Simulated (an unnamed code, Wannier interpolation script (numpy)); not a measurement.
**free-standing triangular Cu monolayer, spacing 2.603 A: spin Hall conductivity from Wannier functions**

Aim: the intrinsic spin Hall conductivity of free-standing triangular Cu monolayer, spacing 2.603 A and its change with filling.

Main program and level: unnamed code; PBE, plane waves, spinors with spin–orbit coupling; Wannier interpolation.

### Step 1. The starting structure

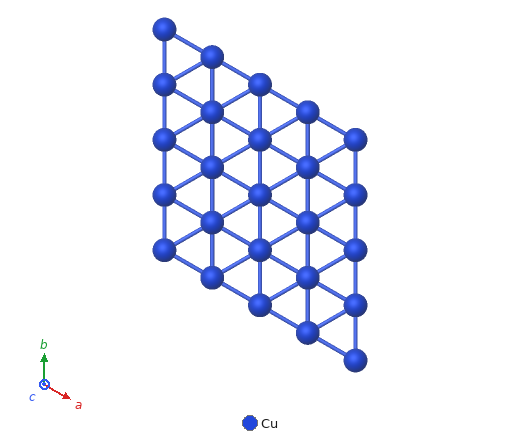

The cell as given, from above (copper blue). 4×4×1 cells are drawn. Some periodic images of atoms are drawn too.

The cell holds 1 atom: 1 Cu. Cell: a = 2.603 Å, b = 2.603 Å, c = 14.000 Å, α = 90.0°, β = 90.0°, γ = 120.0°. model lattice. Vacuum lies along c.

 

### Step 2. SCF on spinors

Without spin–orbit coupling the anomalous Hall conductivity of a collinear magnet vanishes, so the run uses two-component states. It also sets the energy scale for the windows of the Wannier step. With the coupling on, the direction of the moments lowers the symmetry and decides which components may be finite. A path through the zone is solved too, as a test for the model.

Starting order: parallel moments, majority spin along (0.00, 0.00, 1.00).

input.yaml reads:

```yaml
crystal:
  lattice:
    - [2.603, 0.0, 0.0]
    - [-1.3015, 2.254264, 0.0]
    - [0.0, 0.0, 14.0]
  atoms:
    - { symbol: Cu, position: [0.0, 0.0, 0.5], spin: 0.5, spin_axis: [0.0, 0.0, 1.0] }
kpoints:
  mp_grid: { grid: [9, 9, 1] }
  band_path:
    path:
      - [0.0, 0.0, 0.0]
      - [0.5000000105, -1.4e-08, 0.0]
      - [0.3333333403, 0.3333333124, 0.0]
      - [0.0, 0.0, 0.0]
    npoints: 15
scf:
  occupations: { method: fermi_dirac, width: 0.05 }
  n_extra_bands: 9
  max_iter: 120
hamiltonian:
  xc: pbe
  pseudopotentials: { kind: nc_fr }
magnetization:
  noncollinear: true
  spin_orbit: true
basis:
  ecutwfc: 1000.0
output:
  write_bands: true
  eigenvalues: true
checkpoint:
  write: ck
```

Command:

```bash
$ dft run input.yaml --threads 2 --pin off --max-ram 6144MiB --backend cpu --events-out ev --progress --plain --runs-dir out
```

Numbers of over 12 decimals in the logs are rounded to 6 here.

What it wrote:

```text
Warning: basis.ecutwfc = 1000 eV is below the records' recommended 1251.723767 eV, and the density's cutoff is lower with it unless basis.ecutrho_ratio is high enough to keep the records' density cutoff: compare with a run at a higher cutoff
scf.n_extra_bands = 9 over 19 filled bands (N_el = 19.0): the run solves 28 bands
Engine: dft, aarch64-unknown-linux-gnu
Pseudopotentials: kind: nc_fr
Pseudopotential: Cu, nc_fr, valence charge 19, recommended cutoff 1251.723767 eV (normal), Cu.nc_fr.paw (PseudoDojo's, or run here from an input of PseudoDojo's: the run reads no file of this project's for it)
Functional definition: PBE
  parameter kappa = 0.804
  parameter beta = 0.066725
  exchange = pbe_x(kappa = kappa, mu = beta*pi^2/3)
  correlation = pbe_c(beta = beta)
Crystal: 1 atoms, lattice volume = 82.150 Å³
Basis set: ecut = 1000 eV, 5929 PW (Γ)
Bands: 28, of which v1, the nominal top of the filled ones, is band 19 counted from 1 (18 counted from 0)
Symmetry: 12 space group operations + 12 with time reversal
Magnetic group: BNS 191.240 (UNI 1470), of the structure as read, at distance tolerance 4.3e-5 Å
k-points: 12 of 81 (time reversal used)
Projection manifold: j_resolved (fully-relativistic pseudo-atomic orbitals)
Non-local potential: Cu, projectors of the file, l = 0: 2, l = 1: 4, l = 2: 4
Initial density: superposition of atomic densities (neutral atoms: chi_scale 0, normalization atom)
Starting moments: Σ|m| = 0.5 μB on 1 of 1 site
Initial wavefunctions: pseudopotential atomic-orbital guess
Functional: x = pbe(κ = 0.804, μ = 0.219515), c = pbe(β = 0.066725)
SCF iter   1: F=—  HF=-5157.357448 eV  |F-HF|=—  |Δ(HF+E_count)|=         —  Δρ=6.79e-2  dr2=2.66e0  dr2_m=2.69e-1  ethr=3.10e-3  |M|=6.73e-2 ∫|m|=1.30e-1 μB  |m|>n=1.4e-1 m-floor=1.4e-1 τ_xc=0.0e0 mc-row=1.4e-1  β_m=0.30  ⟨swp⟩=8.4  Hψ=2073  notcnv=0  defer=4
preconditioner: auto → none  [metal: Δε(μ)=0.115 eV  Ē_g=7.880 eV  σ=0.050 eV  W_gap=0.49  n_scr=8 (ndim 8)  ℏωp=13.6 eV  f_vac=0.723  D(μ)=0.95/eV (n_scr^D=6)  sad-step TF]
SCF iter   2: F=—  HF=-5156.931286 eV  |F-HF|=—  |Δ(HF+E_count)|=   4.26e-1  Δρ=2.91e-2  dr2=7.25e-2  dr2_m=1.59e-1  ethr=3.10e-3  |M|=7.96e-2 ∫|m|=8.32e-2 μB  |m|>n=1.3e-1 m-floor=1.3e-1 τ_xc=1.1e-5 mc-row=1.3e-1 uncertified=12  β_m=0.30  ⟨swp⟩=2.9  Hψ=714  notcnv=0  defer=26
SCF iter   3: F=—  HF=-5156.934985 eV  |F-HF|=—  |Δ(HF+E_count)|=   3.70e-3  Δρ=2.16e-2  dr2=3.06e-2  dr2_m=8.81e-2  ethr=3.81e-4  |M|=7.26e-2 ∫|m|=7.40e-2 μB  |m|>n=1.1e-1 m-floor=1.1e-1 τ_xc=1.8e-5 mc-row=1.1e-1  β_m=0.30  ⟨swp⟩=1.8  Hψ=394  notcnv=0  defer=44
SCF iter   4: F=—  HF=-5156.937696 eV  |F-HF|=—  |Δ(HF+E_count)|=   2.71e-3  Δρ=1.64e-2  dr2=5.06e-4  dr2_m=5.09e-2  ethr=1.61e-4  |M|=6.32e-2 ∫|m|=6.38e-2 μB  |m|>n=2.8e-3 m-floor=3.0e-3 τ_xc=3.3e-5 mc-row=3.0e-3 uncertified=1412  β_m=0.30  ⟨swp⟩=2.6  Hψ=488  notcnv=0  defer=44
SCF iter   5: F=—  HF=-5156.941123 eV  |F-HF|=—  |Δ(HF+E_count)|=   3.43e-3  Δρ=1.25e-2  dr2=1.40e-4  dr2_m=2.93e-2  ethr=2.66e-6  |M|=5.50e-2 ∫|m|=5.54e-2 μB  |m|>n=1.9e-3 m-floor=2.5e-3 τ_xc=1.9e-5 mc-row=2.5e-3 uncertified=2802  β_m=0.30  ⟨swp⟩=2.4  Hψ=473  notcnv=0  defer=44
SCF iter   6: F=—  HF=-5156.943106 eV  |F-HF|=—  |Δ(HF+E_count)|=   1.98e-3  Δρ=9.53e-3  dr2=3.65e-6  dr2_m=1.71e-2  ethr=7.36e-7  |M|=4.76e-2 ∫|m|=4.78e-2 μB  |m|>n=1.4e-3 m-floor=1.4e-3 τ_xc=3.6e-5 mc-row=1.4e-3 uncertified=8382  β_m=0.30  ⟨swp⟩=2.1  Hψ=430  notcnv=0  defer=44
Mixer restart at iter 6: flushing history
spin-set hold released at iteration 6 (site moments contracting): the magnetisation degrees of freedom join the quasi-Newton model from the next iteration; the mixer history was flushed
SCF iter   7: F=—  HF=-5156.944348 eV  |F-HF|=—  |Δ(HF+E_count)|=   1.24e-3  Δρ=7.33e-3  dr2=1.93e-6  dr2_m=1.01e-2  ethr=1.92e-8  |M|=4.10e-2 ∫|m|=4.11e-2 μB  |m|>n=1.2e-3 m-floor=1.2e-3 τ_xc=3.0e-5 mc-row=1.2e-3 uncertified=5462  β_m=0.65  ⟨swp⟩=3.0  Hψ=689  notcnv=0  defer=44
SCF iter   8: F=—  HF=-5156.946175 eV  |F-HF|=—  |Δ(HF+E_count)|=   1.83e-3  Δρ=6.43e-4  dr2=8.99e-5  dr2_m=7.78e-5  ethr=1.01e-8  |M|=1.29e-2 ∫|m|=1.31e-2 μB  |m|>n=1.2e-3 m-floor=1.2e-3 τ_xc=9.1e-6 mc-row=1.2e-3 uncertified=170  β_m=0.79  ⟨swp⟩=4.3  Hψ=863  notcnv=0  defer=44
SCF iter   9: F=—  HF=-5156.946284 eV  |F-HF|=—  |Δ(HF+E_count)|=   1.09e-4  Δρ=9.37e-4  dr2=4.74e-4  dr2_m=1.58e-5  ethr=1.01e-8  |M|=8.50e-3 ∫|m|=8.70e-3 μB  |m|>n=1.1e-3 m-floor=1.1e-3 τ_xc=6.8e-6 mc-row=1.1e-3  β_m=0.59  ⟨swp⟩=4.4  Hψ=987  notcnv=0  defer=44  recentre
SCF iter  10: F=—  HF=-5156.946194 eV  |F-HF|=—  |Δ(HF+E_count)|=   8.97e-5  Δρ=3.05e-4  dr2=3.18e-5  dr2_m=1.76e-5  ethr=1.01e-8  |M|=8.33e-3 ∫|m|=8.50e-3 μB  |m|>n=1.1e-3 m-floor=1.1e-3 τ_xc=6.3e-6 mc-row=1.1e-3 uncertified=6  β_m=0.79  ⟨swp⟩=4.2  Hψ=816  notcnv=0  defer=44
SCF iter  11: F=—  HF=-5156.946203 eV  |F-HF|=—  |Δ(HF+E_count)|=   8.75e-6  Δρ=8.58e-5  dr2=7.34e-7  dr2_m=1.39e-6  ethr=1.01e-8  |M|=3.72e-3 ∫|m|=3.83e-3 μB  |m|>n=1.1e-3 m-floor=1.1e-3 τ_xc=9.9e-6 mc-row=1.1e-3  β_m=0.90  ⟨swp⟩=3.0  Hψ=591  notcnv=0  defer=44
SCF iter  12: F=—  HF=-5156.946206 eV  |F-HF|=—  |Δ(HF+E_count)|=   3.48e-6  Δρ=1.21e-5  dr2=1.73e-8  dr2_m=2.75e-8  ethr=5.26e-10  |M|=6.04e-4 ∫|m|=6.24e-4 μB  |m|>n=1.1e-3 m-floor=1.1e-3 τ_xc=2.1e-6 mc-row=1.1e-3  β_m=0.89  ⟨swp⟩=8.2  Hψ=1717  notcnv=0
SCF iter  13: F=—  HF=-5156.946207 eV  |F-HF|=—  |Δ(HF+E_count)|=   9.60e-8  Δρ=1.38e-6  dr2=5.51e-10  dr2_m=2.11e-10  ethr=9.09e-11  |M|=5.55e-5 ∫|m|=5.78e-5 μB  |m|>n=1.1e-3 m-floor=1.1e-3 τ_xc=2.2e-8 mc-row=1.1e-3  β_m=0.81  ⟨swp⟩=5.2  Hψ=1131  notcnv=0
SCF iter  14: F=-5156.946207 eV  HF=-5156.946207 eV  |F-HF|=1.09e-11  |Δ(HF+E_count)|=  6.17e-10  Δρ=1.82e-7  dr2=1.08e-12  dr2_m=6.30e-12  ethr=2.90e-12  |M|=4.21e-6 ∫|m|=4.45e-6 μB  |m|>n=1.1e-3 m-floor=1.1e-3 τ_xc=6.8e-11 mc-row=1.1e-3  ⟨swp⟩=3.9  Hψ=989  notcnv=0
WARN: the starting moments were not kept: the SCF closed with an absolute magnetisation of 4.4e-6 μB, where they sum to 0.5 μB in size (1 site). That is at most 0.1 of that sum. Measured as dr2_m measures the in/out step, that magnetisation stands 3.7e-12 eV from none, at or under the dr2_threshold of 1.0e-7 eV: it is no larger than a step whose dr2_m would equal this threshold. The system may hold no moment; this SC [...]
SCF 1 converged in 14 iterations: F = -5156.946207 eV  dr2 = 1.08e-12
NSCF: frozen V_eff on 46 k-points
SCF converged after 14 iterations
Magnetization: |M| = 0.0000 μB,  M = (-0.0000, +0.0000, +0.0000) μB
Absolute magnetization: 0.0000 μB (∫|m|)
  site 0: m = (+0.0000, -0.0000, +0.0000) μB, |m| = 0.0000 μB  (R = 1.07 Å)
Free energy (F): -5156.946207 eV
Harris-Foulkes:  -5156.946207 eV  (|F-HF|=1.09e-11)
Internal energy: -5156.935560 eV  (E = F + TS)
E sigma→0 (E₀):  -5156.940883 eV
Entropy (-TS):   -0.010647 eV (-10.647 meV/atom)
Fermi energy:    -1.198360 eV
--- Per-component energies (eV) ---
  E_band       = -689.169394
  E_kinetic    = 2368.484839
  E_local      = -15044.537590  (includes V_loc(G=0)·N_el)
  E_nonlocal   = -910.128211
  E_hartree    = 6775.514794
  E_xc         = -633.017940
  E_vxc        = -654.017906  (∫ρ·V_xc dr)
  E_ewald      = 2286.748549
  E_smearing   = -0.010647  (= −TS)
  E_closure    = 0.000000  (closes the sum)
  Σ components = -5156.946207   (vs F -5156.946207, Δ=0.00e0)
--- Band table (eV; the first three rows and the last of 12) ---
  k-point 0: bands = [... 15 lower, -3.4884, -2.6978, -2.6978, -2.5883, -2.5882, -0.7219, -0.7219, 2.7455, ... 5 higher]
  k-point 1: bands = [... 15 lower, -3.4190, -2.9174, -2.9174, -2.6558, -2.6558, -0.1508, -0.1508, 3.0994, ... 5 higher]
  k-point 2: bands = [... 15 lower, -3.1792, -3.1278, -3.1278, -2.7153, -2.7153, 1.2094, 1.2094, 4.1643, ... 5 higher]
  k-point 11: bands = [... 15 lower, -3.3957, -2.8276, -2.8276, 4.0826, 4.0826, 4.1281, 4.1281, 5.0639, ... 5 higher]
```

It took 27 s on 2 threads of Arm Neoverse V2, shared host; peak memory 0.66 GiB.

Read from the output:

* Fermi energy: -1.198 eV
* magnetization: 0 μB

The spin moment about the atom, smooth weight 0.5 Å wide vanishes on all atoms.

The moments are lost.

The cutoff lies under the one recommended for these potentials, to save time; total energies need not be converged at it.

### Step 3. Wannier functions

Hall sums need up to millions of k-points, far too many to solve directly. Wannier functions carry the Hamiltonian from a coarse mesh to any point. States in the frozen window are kept exactly on the mesh, and the wide outer window gives the s and p orbitals states to project on.

Trial orbitals: Cu 4s, Cu 4p and Cu 3d (18 spinor functions). The windows are counted from the Fermi energy of the run before: outer to 38.0 eV above it, frozen to 3.0 eV.

input.yaml, the sections that differ from step 2:

```yaml
kpoints:
  mp_grid: { grid: [9, 9, 1] }
checkpoint:
  read: ck
  post_process_only: true
output:
  wannier:
    kmesh: [6, 6, 1]
    projections:
      - { species: Cu, l: s, shell: 4 }
      - { species: Cu, l: p, shell: 4 }
      - { species: Cu, l: d, shell: 3 }
    seedname: w
    disentanglement: { window: [-7.26, 36.8], frozen_window: [-7.26, 1.8] }
# crystal, scf, hamiltonian, magnetization, basis: as in step 2
```

What it wrote:

```text
[...]
Cu: the file doesn't list 4p, so it is added from the neutral free atom
[...]
Crystal: 1 atoms, lattice volume = 82.150 Å³
Basis set: ecut = 1000 eV, 5929 PW (Γ)
Bands: 28, of which v1, the nominal top of the filled ones, is band 19 counted from 1 (18 counted from 0)
Symmetry: 12 space group operations + 12 with time reversal
[...]
k-points: 12 of 81 (time reversal used)
Projection manifold: j_resolved (fully-relativistic pseudo-atomic orbitals)
[...]
Stability of the state it starts from, as read at its close in the noncollinear treatment: not read negative (Ritz values of 1 − χ₀K, real part plus size of imaginary part, from 0.37 to 0.80, by its mixing steps under the symmetry group of the SCF that read it)
Starting moments: Σ|m| = 0.5 μB on 1 of 1 site; this step starts from the density that it was given
[...]
NSCF: frozen V_eff on 12 k-points
SCF 1: post-processed at a frozen density
[...]
the Wannier pass solved 10 of the 36 points of its mesh, and has the states at the others by symmetry: states obtained by the crystal's operations at points that were solved too leave a residual of 3.55e-13 eV (read by the count's bands and the next), within 1.11e-5 eV
[...]
post-processed at a frozen density (a non-self-consistent diagonalisation pass)
Frozen density: held to its close (this run's Kohn–Sham map moves it by 0.998 times the closing residual that it is held to, a close tighter than 2.5e-8 e/Å³ being held as that figure; up to 4 times is held)
Magnetization: |M| = 0.0000 μB,  M = (-0.0000, +0.0000, +0.0000) μB
Absolute magnetization: 0.0000 μB (∫|m|)
  site 0: m = (-0.0000, -0.0000, +0.0000) μB, |m| = 0.0000 μB  (R = 1.07 Å)
Free energy (F): -5156.946207 eV
[...]
Internal energy: -5156.935560 eV  (E = F + TS)
E sigma→0 (E₀):  -5156.940883 eV
Entropy (-TS):   -0.010647 eV (-10.647 meV/atom)
Fermi energy:    -1.198360 eV
[...]
--- Band table (eV; the first three rows and the last of 12) ---
  k-point 0: bands = [... 15 lower, -3.4884, -2.6978, -2.6978, -2.5883, -2.5882, -0.7219, -0.7219, 2.7455, ... 5 higher]
  k-point 1: bands = [... 15 lower, -3.4190, -2.9174, -2.9174, -2.6558, -2.6558, -0.1508, -0.1508, 3.0994, ... 5 higher]
  k-point 2: bands = [... 15 lower, -3.1792, -3.1278, -3.1278, -2.7153, -2.7153, 1.2094, 1.2094, 4.1643, ... 5 higher]
  k-point 11: bands = [... 15 lower, -3.3957, -2.8276, -2.8276, 4.0826, 4.0826, 4.1281, 4.1281, 5.0639, ... 5 higher]
```

Wall time 82 s (2 threads); peak memory 1.1 GiB.

The run wrote the overlaps, projections and energies for the next step.

### Step 4. Sums over the zone

The spin Berry curvature peaks sharply where spin–orbit coupling splits states near the Fermi energy, so the sum is repeated on finer meshes, and a temperature smooths the occupation step.

A script picks the subspace from the projections, lowers the spread by a short descent, and takes spin and orbital operators from the orthonormalised projections. Pairs of states closer than 0.02 eV are damped in the spin and orbital sums (the key broadening serves the optics alone). Meshes are rounded to multiples of the Wannier mesh, and the results are averaged over the point group, which imposes its zeros and equalities. The tops of the windows are set anew from the energies on the Wannier mesh. The key l_leaves_out drops the listed p shells from the orbital operator. The cell holds 14.0 Å along the normal, vacuum included. Logs give S/cm of that cell; tables and results give the sheet's conductance, and components with a current or field along the normal have no meaning. The axis is that of the majority spin, which the programs print as a positive magnetization.

berry.in reads:

```
seed = w
model = projections
fermi_energy = -1.19836
temperature = 100
threads = 2
electrons = 11
meshes = 72 72 1  156 156 1  234 234 1
reduce_mesh = true
outer_window = -7.26 36.66
frozen_window = -7.26 1.80
subspace_iterations = 15
spread_steps = 150
start = atomic
l_leaves_out = 2  # p shells of the metals
broadening = 0.2
bands_file = bands.tsv
path = 0 0 0  0.50000001 -1.4e-08 0  0.33333334 0.33333331 0  0 0 0
check_window = 1.5
```

Command:

```bash
$ python berry.py berry.in
```

What it wrote:

```text
Wannier interpolation of Berry-phase quantities

 bands 110, functions 18, k-points 36 (6 6 1), neighbours 8
 states in the outer window: 82 to 100; frozen: 10 to 14
 subspace: Omega_I = 11.4906 A^2 after 15 iterations; least singular value of the projections 8.80e-02; spread descent 47 steps; share on the trial orbitals 0.9470
 total spread 18.5700 A^2
   n      centre (A)                     spread (A^2)
   1    0.0002   -0.0003    7.0006     1.5845
   2   -0.0002    0.0003    6.9994     1.5845
   3    0.0000    0.0000    6.9993     2.2545
   4    0.0000    0.0000    7.0007     2.2545
   5   -0.0003    0.0000    7.0000     1.6653
   6    0.0003    0.0000    7.0000     1.6653
[...]
sums are averaged over 48 operations of the point group (24 with time reversal)
 Fermi level of the model for 11 electrons at 100 K: -1.7228 eV (-524 meV from the typed one)

 bands on the path within 1.5 eV of the Fermi level: miss against the run's own, r.m.s. 37.9 meV, largest 248 meV (478 levels)
 model ready after 3 s

 anomalous Hall conductivity at the Fermi level (S/cm)
   mesh            T = 0: yz          zx          xy    |  T: yz          zx          xy       seconds   points summed
   72   72    1          0.0         0.0         0.0  |         0.0         0.0         0.0       1.2      5184
  156  156    1          0.0         0.0         0.0  |         0.0         0.0         0.0       0.6      2520
  234  234    1          0.0         0.0         0.0  |         0.0         0.0         0.0       1.2      5292
 mesh 72 72 1: spin Hall z:xy x:yz y:zx      30.3       0.4       0.6; orbital      21.2    -157.7     -74.3; Nernst   0.000   0.000   0.000
 mesh 156 156 1: spin Hall z:xy x:yz y:zx      30.2       0.4       0.6; orbital      22.5    -157.8     -73.9; Nernst   0.000   0.000   0.000
 mesh 234 234 1: spin Hall z:xy x:yz y:zx      30.3       0.4       0.6; orbital      23.1    -158.0     -73.8; Nernst   0.000   0.000   0.000
 largest part removed by the averaging on the shifted mesh 72 72 1 (noise of model and mesh): ahc 0, shc 0, ohc 1

 at the Fermi level, T = 100 K: states below 10.998, density of states 0.275 /eV a cell
[...]
plasma energies xx yy zz (eV):    3.679    3.679    0.000
[...]
spin Hall conductivity ((hbar/e) S/cm); rows current, columns field
   x         0.0        0.0        0.0
             0.0        0.0        0.4
             0.0       -0.6        0.0
   y         0.0        0.0       -0.4
             0.0        0.0        0.0
             0.6        0.0        0.0
   z         0.0       30.3        0.0
           -30.3        0.0        0.0
             0.0        0.0        0.0
 orbital (atom-centred) Hall conductivity ((hbar/e) S/cm); rows current, columns field
   x         0.0        0.0        0.0
             0.0        0.0     -158.0
             0.0       73.8        0.0
   y         0.0        0.0      158.0
             0.0        0.0        0.0
           -73.8        0.0        0.0
   z         0.0       23.1        0.0
           -23.1        0.0        0.0
             0.0        0.0        0.0
[...]
done after 6 s
```

Elapsed: 6.2 s, on 2 threads; peak memory 0.32 GiB; 9.5 s of CPU time.

The model's Fermi energy had to move by over 0.25 eV to hold the electrons, so its sums are not taken as properties.

Read from the output:

```
least singular value of the projections            : 0.08805
miss along the path near the Fermi energy, r.m.s.  : 0.03794 eV
miss along the path near the Fermi energy, largest : 0.2484 eV
```

(Continued in part 2 of 2.)

[Logs and program files are shortened in this print: banners, set-up blocks, solver, clock and traceback lines can be left out without a mark of their own.]

[Logs are printed without paths, hosts, clocks, repeated set-up lines and the standing remarks that a program may print on its own settings, such as how far it seeks lower states.]

[Hosts, paths, dates, database ids (printed as entryN), source tags and the programs' standing remarks are cut or masked in the printed files.]

[Where a cell is said to come from a database of computed structures, the database is the Materials Project.]

[Lattice constants of own cells that a recipe calls measured were typed without a cited source.]

[This study's Quantum ESPRESSO runs used version 7.5.]
